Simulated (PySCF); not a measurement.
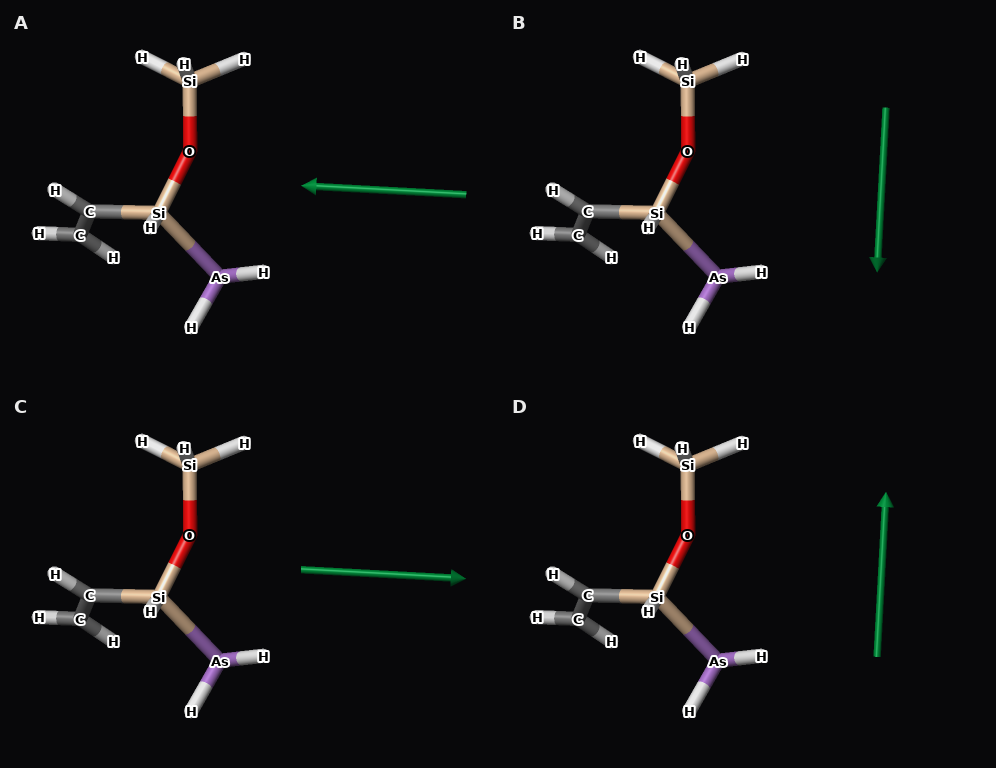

The same molecule four times, each with an arrow. Computed geometry: PBE0-D3(BJ)/def2-SVP optimisation. No frequency run is at hand to confirm it as a minimum. Level of theory: PBE0/aug-cc-pVDZ, gas phase (PySCF 2.14.0).

> Which arrow points along the dipole moment, from the negative to the positive end?

A. The dipole moment is 1.12 D.

The TDDFT PBE0/aug-cc-pVDZ run behind this (15 atoms in its input) took 49 s of wall time on one thread (processor not recorded).
